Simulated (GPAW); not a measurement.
# Eigenchannels: C₆ chain between two B chains

The transmission of a C₆ chain between two B chains is taken apart here into eigenchannels, independent ways through the junction (PBE in GPAW, DZP basis). They are numbered by size at each energy, so that one number can stand for different waves at different energies. The atoms stand where they were built, without relaxation. Both spins are treated alike.

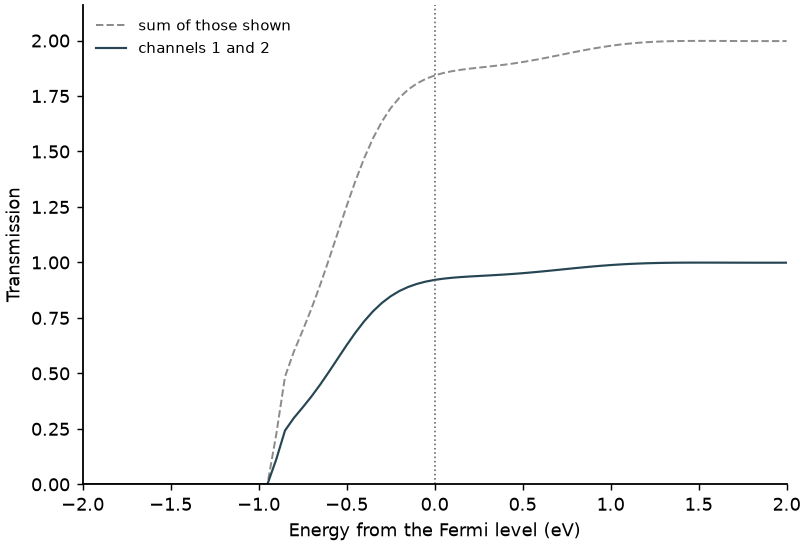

At the Fermi level channel 1, channel 2 and channel 3 pass 0.92, 0.92 and 0.00 of an electron wave for each spin. In this window channel 2 passes more than a tenth only from −0.90 eV on. The leads are straight, evenly spaced chains, which a free chain of such atoms needn't be.

Values given without a source come from calculations.

The run (GPAW, transmission, PBE, LCAO, B2C, 18 atoms, k-mesh 1×1×3, basis dzp, transverse mesh 1×1) took 40 s on 1 thread of Arm Neoverse V1, shared host.
